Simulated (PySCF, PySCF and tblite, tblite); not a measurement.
# C7H11NO: conformers and averaged spectra, part 2 of 4

PySCF and tblite. Atoms count from 0. The steps go on from the part before.

## (5) Shieldings, conformer 1: B3LYP/pcSseg-1 in acetone

The job: settings as JSON, then the geometry in Å.

```
{"job": {"xc": "B3LYP", "basis": "pcSseg-1", "solvent": "acetone", "kind": "nmr", "pop": true}, "charge": 0, "multiplicity": 1}
C     -3.272897     2.018197    -0.705911
N     -2.527062     1.126560    -0.677699
C     -1.614852     0.069850    -0.621237
C     -1.567586    -0.601325     0.756050
C     -0.253779    -1.375431     0.710143
C      0.712285    -0.509897    -0.121396
O      1.652016     0.070196     0.756995
C      2.737626     0.688338     0.116465
C     -0.169467     0.541664    -0.832317
H     -1.895749    -0.661443    -1.389881
H     -2.430079    -1.240072     0.939359
H     -1.529552     0.169744     1.526729
H      0.165576    -1.537804     1.700422
H     -0.399110    -2.341414     0.226786
H      1.250802    -1.124361    -0.860693
H      2.422570     1.541151    -0.495589
H      3.400611     1.038016     0.905266
H      3.275514    -0.023421    -0.523059
H     -0.036764     1.504014    -0.333169
H      0.074750     0.658117    -1.887294
```

Standard output:

```text
coarse grid: 16576 points
cycle   1  E = -403.0851730323  dE =  1.169e+00  |g| = 6.519e-01  |ddm| = 4.000e+00
cycle   2  E = -403.0114101062  dE =  7.376e-02  |g| = 9.167e-01  |ddm| = 1.318e+00
cycle   3  E = -403.1668882670  dE = -1.555e-01  |g| = 1.117e-01  |ddm| = 8.559e-01
cycle   4  E = -403.1688426226  dE = -1.954e-03  |g| = 4.331e-02  |ddm| = 9.433e-02
cycle   5  E = -403.1692016933  dE = -3.591e-04  |g| = 1.646e-02  |ddm| = 3.638e-02
cycle   6  E = -403.1692498420  dE = -4.815e-05  |g| = 7.842e-03  |ddm| = 1.491e-02
cycle   7  E = -403.1692623774  dE = -1.254e-05  |g| = 1.132e-03  |ddm| = 4.796e-03
cycle   8  E = -403.1692626656  dE = -2.882e-07  |g| = 2.341e-04  |ddm| = 1.107e-03
final grid: 159752 points
cycle   9  E = -403.2540336010  dE = -5.587e-05  |g| = 7.195e-03  |ddm| = 3.092e-02
cycle  10  E = -403.2540250818  dE =  8.519e-06  |g| = 9.712e-03  |ddm| = 1.191e-02
cycle  11  E = -403.2540451719  dE = -2.009e-05  |g| = 1.446e-03  |ddm| = 6.903e-03
cycle  12  E = -403.2540455746  dE = -4.027e-07  |g| = 4.206e-04  |ddm| = 1.272e-03
cycle  13  E = -403.2540456030  dE = -2.832e-08  |g| = 2.036e-04  |ddm| = 3.281e-04
cycle  14  E = -403.2540456107  dE = -7.778e-09  |g| = 4.283e-05  |ddm| = 1.421e-04
cycle  15  E = -403.2540456111  dE = -3.906e-10  |g| = 9.661e-06  |ddm| = 4.562e-05
converged SCF energy = -403.2540456111

GIAO shielding tensors (ppm)
atom      isotropic    diamagn.    paramagn.     s11        s22        s33       span
  0 C       10.812     261.225    -250.414   -110.428   -106.445    249.308    359.737
  1 N       51.777     332.201    -280.424   -106.371   -101.855    363.557    469.927
  2 C      128.794     250.638    -121.845     96.837    129.909    159.635     62.798
  3 C      142.548     247.572    -105.023    114.598    145.585    167.462     52.865
  4 C      143.695     247.840    -104.145    112.664    149.287    169.134     56.469
  5 C       95.850     247.051    -151.202     67.842     85.399    134.308     66.466
  6 O      272.074     399.599    -127.525    225.601    257.210    333.411    107.810
  7 C      121.986     242.961    -120.975     87.612     99.423    178.923     91.311
  8 C      133.798     249.631    -115.833    103.758    136.551    161.087     57.329
  9 H       27.907      29.154      -1.247     23.959     27.618     32.143      8.184
 10 H       29.540      28.723       0.818     25.413     27.683     35.525     10.111
 11 H       29.772      31.098      -1.326     26.574     28.752     33.990      7.416
 12 H       29.991      30.660      -0.669     25.859     28.745     35.370      9.511
 13 H       29.649      30.426      -0.776     24.961     28.211     35.776     10.815
 14 H       27.867      32.696      -4.830     25.416     27.176     31.007      5.591
 15 H       28.279      29.837      -1.558     24.081     26.746     34.011      9.930
 16 H       28.023      28.092      -0.069     23.943     25.518     34.607     10.664
 17 H       28.541      28.488       0.053     24.812     26.048     34.764      9.952
 18 H       29.913      32.790      -2.877     25.662     31.059     33.018      7.355
 19 H       28.916      31.415      -2.499     24.833     28.785     33.131      8.298
```

Run time: 91 s. Hardware: 1 thread of Arm Neoverse N1, shared host; peak memory 1.1 GiB.

This run: HOMO -7.10 eV, LUMO 0.43 eV; dipole 5.13 D.

The fields below are evaluated on a grid from the run's orbitals.

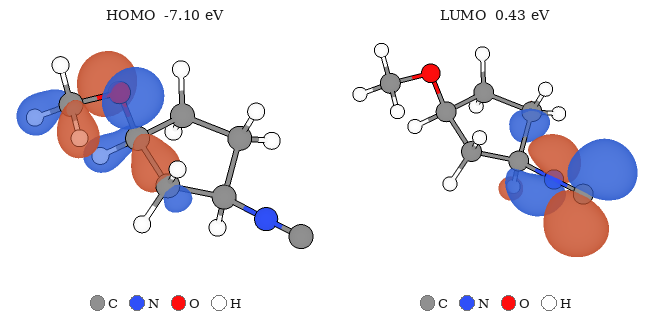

Frontier orbitals at B3LYP/pcSseg-1; each surface holds 70 % of the orbital's density, blue and red mark the sign.

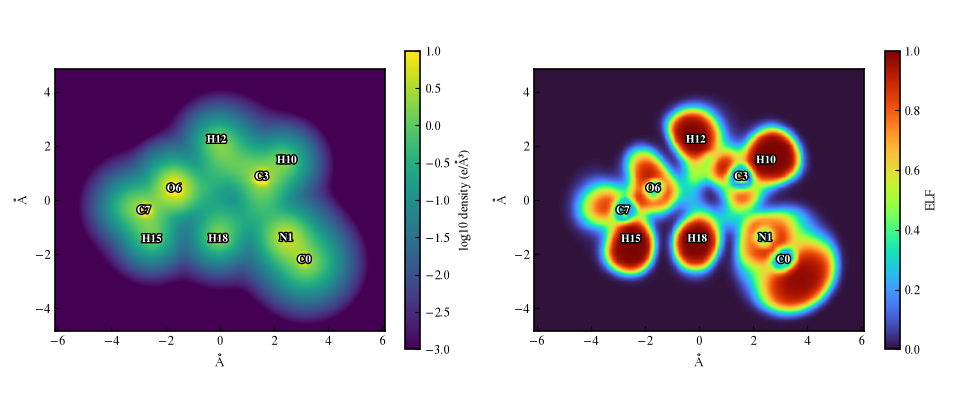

Density (left) and ELF (right) in a plane through or near 9 of the atoms.

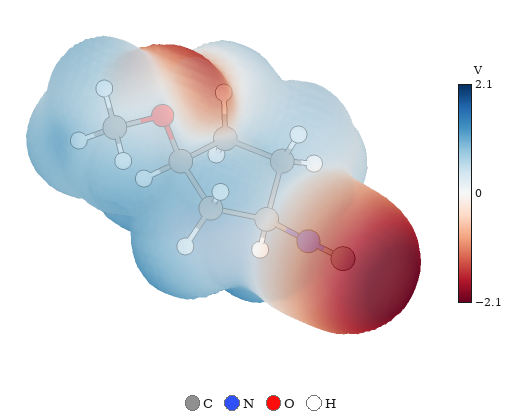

The potential that a unit positive charge feels on the 0.002 e/bohr³ surface, from -2.10 V near C0 to 1.57 V near H9.

## (6) Shieldings, conformer 2: B3LYP/pcSseg-1 in acetone

The job: settings as JSON, then the geometry in Å.

```
{"job": {"xc": "B3LYP", "basis": "pcSseg-1", "solvent": "acetone", "kind": "nmr", "pop": false}, "charge": 0, "multiplicity": 1}
C     -2.522499     2.561631     0.163948
N     -2.225110     1.468334    -0.095605
C     -1.851676     0.150137    -0.393718
C     -1.486697    -0.598004     0.898277
C     -0.011660    -0.272690     1.095037
C      0.568928    -0.357915    -0.328124
O      1.695677     0.457687    -0.548225
C      2.865002     0.015333     0.091368
C     -0.568220     0.126334    -1.246103
H     -2.697094    -0.316021    -0.911629
H     -1.621873    -1.669881     0.746049
H     -2.104052    -0.282114     1.738620
H      0.103303     0.751029     1.456052
H      0.475137    -0.952787     1.791990
H      0.828207    -1.406064    -0.555414
H      2.778950     0.068932     1.182236
H      3.105677    -1.016566    -0.194533
H      3.663333     0.677113    -0.238477
H     -0.317775     1.127641    -1.597071
H     -0.682705    -0.521450    -2.112835
```

Standard output:

```text
coarse grid: 16576 points
cycle   1  E = -403.0852829934  dE =  1.168e+00  |g| = 6.472e-01  |ddm| = 3.989e+00
cycle   2  E = -403.0177600240  dE =  6.752e-02  |g| = 8.967e-01  |ddm| = 1.351e+00
cycle   3  E = -403.1659719439  dE = -1.482e-01  |g| = 1.115e-01  |ddm| = 8.749e-01
cycle   4  E = -403.1679049497  dE = -1.933e-03  |g| = 4.350e-02  |ddm| = 9.660e-02
cycle   5  E = -403.1682774951  dE = -3.725e-04  |g| = 1.531e-02  |ddm| = 3.846e-02
cycle   6  E = -403.1683157002  dE = -3.821e-05  |g| = 8.154e-03  |ddm| = 1.442e-02
cycle   7  E = -403.1683293604  dE = -1.366e-05  |g| = 1.070e-03  |ddm| = 4.892e-03
cycle   8  E = -403.1683296140  dE = -2.537e-07  |g| = 2.264e-04  |ddm| = 9.969e-04
final grid: 159752 points
cycle   9  E = -403.2535025000  dE = -5.727e-05  |g| = 7.461e-03  |ddm| = 3.466e-02
cycle  10  E = -403.2534920504  dE =  1.045e-05  |g| = 1.040e-02  |ddm| = 1.268e-02
cycle  11  E = -403.2535147388  dE = -2.269e-05  |g| = 1.543e-03  |ddm| = 7.702e-03
cycle  12  E = -403.2535151955  dE = -4.566e-07  |g| = 4.445e-04  |ddm| = 1.337e-03
cycle  13  E = -403.2535152273  dE = -3.182e-08  |g| = 2.109e-04  |ddm| = 3.380e-04
cycle  14  E = -403.2535152358  dE = -8.440e-09  |g| = 4.064e-05  |ddm| = 1.569e-04
cycle  15  E = -403.2535152361  dE = -3.464e-10  |g| = 9.538e-06  |ddm| = 4.454e-05
converged SCF energy = -403.2535152361

GIAO shielding tensors (ppm)
atom      isotropic    diamagn.    paramagn.     s11        s22        s33       span
  0 C       11.378     262.522    -251.144   -112.542   -100.782    247.459    360.001
  1 N       44.655     334.183    -289.528   -132.100    -94.628    360.694    492.794
  2 C      130.997     252.834    -121.836    113.376    134.608    145.008     31.632
  3 C      142.583     247.492    -104.908    115.797    144.663    167.290     51.493
  4 C      147.739     248.883    -101.143    128.424    146.651    168.143     39.718
  5 C       92.942     246.660    -153.718     56.288     81.882    140.657     84.369
  6 O      282.310     398.768    -116.458    247.858    266.011    333.062     85.204
  7 C      121.108     242.745    -121.637     88.052     96.411    178.861     90.809
  8 C      133.958     247.200    -113.242     98.381    140.932    162.561     64.181
  9 H       27.702      28.279      -0.576     23.327     26.609     33.171      9.844
 10 H       29.827      30.715      -0.888     25.387     27.842     36.254     10.867
 11 H       29.601      29.817      -0.216     25.485     27.524     35.794     10.309
 12 H       30.003      32.534      -2.531     26.381     29.748     33.881      7.500
 13 H       29.491      31.380      -1.889     24.772     28.686     35.015     10.242
 14 H       27.796      32.825      -5.029     25.453     27.405     30.531      5.078
 15 H       28.149      29.539      -1.390     24.007     26.433     34.007     10.000
 16 H       28.431      28.563      -0.132     24.724     25.880     34.689      9.964
 17 H       27.925      27.906       0.019     23.903     25.383     34.489     10.586
 18 H       29.886      31.603      -1.717     25.971     30.194     33.494      7.522
 19 H       28.911      30.438      -1.527     24.432     28.122     34.177      9.745
```

It took 70 s on 1 thread of Arm Neoverse N1, shared host; peak memory 1.1 GiB.

This run: HOMO -7.08 eV, LUMO 0.33 eV; dipole 6.11 D.

## (7) Shieldings, conformer 3: B3LYP/pcSseg-1 in acetone

The job: settings as JSON, then the geometry in Å.

```
{"job": {"xc": "B3LYP", "basis": "pcSseg-1", "solvent": "acetone", "kind": "nmr", "pop": false}, "charge": 0, "multiplicity": 1}
C     -3.657585     1.568620     0.724785
N     -2.841341     0.871195     0.278612
C     -1.844330     0.043237    -0.242820
C     -1.120038    -0.765296     0.839526
C      0.155242    -1.205472     0.129705
C      0.565192     0.006683    -0.736163
O      1.529055     0.831217    -0.112498
C      2.850642     0.372364    -0.217362
C     -0.714842     0.844286    -0.908252
H     -2.314341    -0.634098    -0.967493
H     -1.714689    -1.600500     1.206817
H     -0.878985    -0.106023     1.674728
H      0.941579    -1.472990     0.832933
H     -0.045178    -2.065722    -0.510470
H      0.960345    -0.329570    -1.707027
H      2.995864    -0.592263     0.282777
H      3.151351     0.269841    -1.267974
H      3.473563     1.122460     0.265612
H     -0.567478     1.784089    -0.374017
H     -0.929174     1.068623    -1.951140
```

Standard output:

```text
coarse grid: 16576 points
cycle   1  E = -403.0852170503  dE =  1.170e+00  |g| = 6.523e-01  |ddm| = 3.992e+00
cycle   2  E = -403.0100750194  dE =  7.514e-02  |g| = 9.205e-01  |ddm| = 1.363e+00
cycle   3  E = -403.1671076391  dE = -1.570e-01  |g| = 1.125e-01  |ddm| = 8.936e-01
cycle   4  E = -403.1691014312  dE = -1.994e-03  |g| = 4.261e-02  |ddm| = 9.666e-02
cycle   5  E = -403.1694580203  dE = -3.566e-04  |g| = 1.491e-02  |ddm| = 3.579e-02
cycle   6  E = -403.1694952195  dE = -3.720e-05  |g| = 7.952e-03  |ddm| = 1.431e-02
cycle   7  E = -403.1695081951  dE = -1.298e-05  |g| = 1.180e-03  |ddm| = 4.867e-03
cycle   8  E = -403.1695085042  dE = -3.091e-07  |g| = 2.357e-04  |ddm| = 1.115e-03
final grid: 159752 points
cycle   9  E = -403.2544737872  dE = -5.983e-05  |g| = 7.006e-03  |ddm| = 3.250e-02
cycle  10  E = -403.2544663973  dE =  7.390e-06  |g| = 9.266e-03  |ddm| = 1.151e-02
cycle  11  E = -403.2544848127  dE = -1.842e-05  |g| = 1.381e-03  |ddm| = 6.626e-03
cycle  12  E = -403.2544851773  dE = -3.646e-07  |g| = 3.989e-04  |ddm| = 1.244e-03
cycle  13  E = -403.2544852018  dE = -2.442e-08  |g| = 2.073e-04  |ddm| = 3.195e-04
cycle  14  E = -403.2544852099  dE = -8.103e-09  |g| = 4.285e-05  |ddm| = 1.432e-04
cycle  15  E = -403.2544852103  dE = -3.899e-10  |g| = 9.426e-06  |ddm| = 4.496e-05
converged SCF energy = -403.2544852103

GIAO shielding tensors (ppm)
atom      isotropic    diamagn.    paramagn.     s11        s22        s33       span
  0 C       10.995     261.149    -250.153   -110.708   -106.327    250.020    360.728
  1 N       51.810     331.861    -280.051   -106.495   -101.467    363.393    469.889
  2 C      129.906     251.766    -121.861     99.828    129.949    159.939     60.111
  3 C      142.478     247.616    -105.138    113.703    145.748    167.983     54.280
  4 C      148.958     248.721     -99.762    133.466    145.999    167.410     33.944
  5 C       94.991     246.805    -151.814     69.374     82.946    132.653     63.279
  6 O      282.308     400.092    -117.784    234.904    289.299    322.722     87.818
  7 C      121.551     242.184    -120.633     86.280     98.702    179.672     93.393
  8 C      132.728     248.056    -115.328     93.533    140.478    164.172     70.639
  9 H       28.003      28.887      -0.884     23.985     27.585     32.439      8.453
 10 H       29.513      29.440       0.073     25.223     27.758     35.559     10.336
 11 H       29.833      31.537      -1.704     26.506     28.917     34.075      7.570
 12 H       29.703      31.805      -2.102     24.888     29.020     35.201     10.314
 13 H       30.262      31.541      -1.279     25.532     28.437     36.818     11.286
 14 H       27.944      32.646      -4.702     25.292     27.315     31.224      5.932
 15 H       28.208      29.429      -1.221     23.894     26.493     34.238     10.345
 16 H       28.529      28.233       0.296     24.480     26.114     34.993     10.513
 17 H       27.996      28.106      -0.110     23.934     25.388     34.666     10.732
 18 H       29.964      31.860      -1.895     25.830     30.810     33.253      7.424
 19 H       28.773      29.886      -1.113     24.734     28.154     33.432      8.698
```

Run time: 70 s. Hardware: 1 thread of Arm Neoverse N1, shared host; peak memory 1.1 GiB.

Key values: HOMO -7.09 eV, LUMO 0.44 eV; dipole 6.44 D.

## (8) Shieldings, conformer 4: B3LYP/pcSseg-1 in acetone

The job: settings as JSON, then the geometry in Å.

```
{"job": {"xc": "B3LYP", "basis": "pcSseg-1", "solvent": "acetone", "kind": "nmr", "pop": false}, "charge": 0, "multiplicity": 1}
C     -3.320747    -0.853481    -1.393496
N     -2.517620    -0.761433    -0.558115
C     -1.541488    -0.635218     0.440123
C     -1.451669     0.826276     0.920047
C     -0.332356     1.426103     0.079797
C      0.703902     0.302799     0.008298
O      1.568508     0.525799    -1.078183
C      2.692282    -0.316492    -1.105749
C     -0.145512    -0.981753    -0.119282
H     -1.830364    -1.306825     1.256628
H     -1.182453     0.844708     1.977179
H     -2.399375     1.348061     0.792778
H     -0.675626     1.635423    -0.933603
H      0.077912     2.338990     0.505133
H      1.288718     0.268008     0.943352
H      3.305167     0.017076    -1.940738
H      3.269547    -0.236715    -0.175716
H      2.413273    -1.365261    -1.258372
H     -0.224853    -1.242706    -1.176495
H      0.297607    -1.822681     0.412378
```

Standard output:

```text
coarse grid: 16576 points
cycle   1  E = -403.0863425715  dE =  1.167e+00  |g| = 6.465e-01  |ddm| = 3.980e+00
cycle   2  E = -403.0190409302  dE =  6.730e-02  |g| = 8.955e-01  |ddm| = 1.420e+00
cycle   3  E = -403.1668739214  dE = -1.478e-01  |g| = 1.119e-01  |ddm| = 9.289e-01
cycle   4  E = -403.1688146255  dE = -1.941e-03  |g| = 4.432e-02  |ddm| = 9.834e-02
cycle   5  E = -403.1691908012  dE = -3.762e-04  |g| = 1.703e-02  |ddm| = 3.913e-02
cycle   6  E = -403.1692417916  dE = -5.099e-05  |g| = 7.944e-03  |ddm| = 1.509e-02
cycle   7  E = -403.1692546589  dE = -1.287e-05  |g| = 1.051e-03  |ddm| = 4.853e-03
cycle   8  E = -403.1692549070  dE = -2.480e-07  |g| = 2.293e-04  |ddm| = 1.010e-03
final grid: 159752 points
cycle   9  E = -403.2534023827  dE = -5.640e-05  |g| = 7.330e-03  |ddm| = 2.856e-02
cycle  10  E = -403.2533925652  dE =  9.817e-06  |g| = 1.023e-02  |ddm| = 1.202e-02
cycle  11  E = -403.2534138097  dE = -2.124e-05  |g| = 1.558e-03  |ddm| = 7.452e-03
cycle  12  E = -403.2534142850  dE = -4.753e-07  |g| = 4.263e-04  |ddm| = 1.366e-03
cycle  13  E = -403.2534143133  dE = -2.830e-08  |g| = 2.148e-04  |ddm| = 3.368e-04
cycle  14  E = -403.2534143221  dE = -8.786e-09  |g| = 3.742e-05  |ddm| = 1.595e-04
cycle  15  E = -403.2534143224  dE = -3.096e-10  |g| = 8.074e-06  |ddm| = 4.197e-05
converged SCF energy = -403.2534143224

GIAO shielding tensors (ppm)
atom      isotropic    diamagn.    paramagn.     s11        s22        s33       span
  0 C       11.592     262.152    -250.561   -111.162   -100.703    246.640    357.802
  1 N       43.368     333.561    -290.193   -133.448    -97.688    361.240    494.688
  2 C      131.209     250.686    -119.477    110.491    136.319    146.818     36.327
  3 C      143.941     247.408    -103.466    117.978    145.850    167.996     50.018
  4 C      145.485     246.963    -101.479    117.706    149.538    169.210     51.504
  5 C       92.757     246.770    -154.013     55.699     79.284    143.288     87.590
  6 O      282.533     397.953    -115.420    238.976    273.029    335.594     96.618
  7 C      120.677     242.853    -122.176     87.047     96.032    178.951     91.904
  8 C      135.451     249.051    -113.601    102.595    145.815    157.942     55.347
  9 H       27.633      28.741      -1.109     23.601     26.466     32.831      9.231
 10 H       29.748      30.444      -0.696     25.357     27.848     36.039     10.682
 11 H       29.713      29.460       0.253     25.772     27.792     35.576      9.804
 12 H       29.850      31.662      -1.812     26.752     29.163     33.635      6.883
 13 H       29.798      30.190      -0.392     25.628     27.761     36.006     10.378
 14 H       27.912      33.018      -5.106     25.653     27.706     30.378      4.725
 15 H       27.902      27.671       0.231     23.866     25.298     34.541     10.676
 16 H       28.396      28.639      -0.243     24.722     25.858     34.608      9.885
 17 H       28.187      29.549      -1.362     23.963     26.489     34.109     10.146
 18 H       29.972      32.566      -2.594     25.638     30.930     33.348      7.710
 19 H       28.816      31.765      -2.949     24.276     28.926     33.247      8.971
```

It took 68 s on 1 thread of Arm Neoverse N1, shared host; peak memory 1.2 GiB.

This run: HOMO -7.12 eV, LUMO 0.34 eV; dipole 5.89 D.

## (9) Shieldings, conformer 5: B3LYP/pcSseg-1 in acetone

The job: settings as JSON, then the geometry in Å.

```
{"job": {"xc": "B3LYP", "basis": "pcSseg-1", "solvent": "acetone", "kind": "nmr", "pop": false}, "charge": 0, "multiplicity": 1}
C     -1.494527     2.364545     0.899274
N     -1.499973     1.438058     0.196645
C     -1.464733     0.311518    -0.637339
C     -1.544920    -0.968855     0.204804
C     -0.118361    -1.137849     0.715856
C      0.768850    -0.744271    -0.481928
O      2.039554    -0.226403    -0.165577
C      2.097831     0.859721     0.733664
C     -0.104025     0.206195    -1.344562
H     -2.295407     0.400632    -1.345709
H     -1.825820    -1.802770    -0.439370
H     -2.272657    -0.883646     1.011335
H      0.051780    -0.448613     1.542958
H      0.090098    -2.148285     1.061408
H      1.012908    -1.637714    -1.066413
H      1.299700     1.588490     0.568041
H      2.060002     0.521251     1.775027
H      3.059217     1.340852     0.558923
H      0.371204     1.182111    -1.445698
H     -0.235870    -0.204289    -2.344376
```

Standard output:

```text
coarse grid: 16576 points
cycle   1  E = -403.0797897508  dE =  1.163e+00  |g| = 6.490e-01  |ddm| = 3.970e+00
cycle   2  E = -403.0187474588  dE =  6.104e-02  |g| = 8.817e-01  |ddm| = 1.324e+00
cycle   3  E = -403.1602804607  dE = -1.415e-01  |g| = 1.132e-01  |ddm| = 8.554e-01
cycle   4  E = -403.1622664618  dE = -1.986e-03  |g| = 4.465e-02  |ddm| = 9.754e-02
cycle   5  E = -403.1626482926  dE = -3.818e-04  |g| = 1.711e-02  |ddm| = 4.026e-02
cycle   6  E = -403.1626973800  dE = -4.909e-05  |g| = 8.483e-03  |ddm| = 1.539e-02
cycle   7  E = -403.1627122059  dE = -1.483e-05  |g| = 9.537e-04  |ddm| = 5.092e-03
cycle   8  E = -403.1627124022  dE = -1.963e-07  |g| = 2.441e-04  |ddm| = 9.362e-04
final grid: 159752 points
cycle   9  E = -403.2491908763  dE = -7.021e-05  |g| = 7.766e-03  |ddm| = 3.758e-02
cycle  10  E = -403.2491804733  dE =  1.040e-05  |g| = 1.060e-02  |ddm| = 1.308e-02
cycle  11  E = -403.2492045450  dE = -2.407e-05  |g| = 1.569e-03  |ddm| = 7.877e-03
cycle  12  E = -403.2492049927  dE = -4.477e-07  |g| = 5.132e-04  |ddm| = 1.451e-03
cycle  13  E = -403.2492050371  dE = -4.439e-08  |g| = 2.237e-04  |ddm| = 3.691e-04
cycle  14  E = -403.2492050464  dE = -9.355e-09  |g| = 5.036e-05  |ddm| = 1.656e-04
cycle  15  E = -403.2492050469  dE = -5.000e-10  |g| = 9.675e-06  |ddm| = 5.221e-05
converged SCF energy = -403.2492050469

GIAO shielding tensors (ppm)
atom      isotropic    diamagn.    paramagn.     s11        s22        s33       span
  0 C       10.491     263.681    -253.190   -113.921   -100.994    246.388    360.309
  1 N       46.499     335.367    -288.868   -126.181    -89.767    355.443    481.624
  2 C      129.142     251.635    -122.493    115.051    131.062    141.312     26.261
  3 C      143.109     248.227    -105.117    118.324    144.208    166.795     48.471
  4 C      155.074     248.778     -93.704    126.705    166.459    172.057     45.352
  5 C       96.129     245.215    -149.086     57.600     91.869    138.919     81.319
  6 O      314.566     395.298     -80.731    271.178    308.696    363.825     92.647
  7 C      129.403     245.617    -116.213    105.215    107.030    175.966     70.751
  8 C      138.031     249.102    -111.072    107.955    140.840    165.297     57.342
  9 H       27.729      28.667      -0.938     23.091     26.538     33.558     10.468
 10 H       29.984      30.504      -0.519     25.603     27.600     36.749     11.145
 11 H       29.724      29.910      -0.186     25.626     27.317     36.228     10.602
 12 H       29.352      32.823      -3.471     26.029     28.907     33.121      7.092
 13 H       30.114      30.264      -0.151     25.585     27.540     37.216     11.631
 14 H       26.944      30.880      -3.935     23.354     26.709     30.770      7.417
 15 H       28.393      32.240      -3.846     24.730     28.061     32.389      7.658
 16 H       28.126      30.217      -2.091     24.436     25.900     34.042      9.606
 17 H       28.162      28.617      -0.455     23.881     25.945     34.659     10.778
 18 H       29.808      31.757      -1.949     27.172     28.539     33.712      6.540
 19 H       29.328      30.937      -1.609     24.421     27.923     35.640     11.218
```

It took 70 s on 1 thread of Arm Neoverse N1, shared host; peak memory 1 GiB.

Key values: HOMO -7.01 eV, LUMO 0.24 eV; dipole 3.98 D.

[end of part 2 of 4]
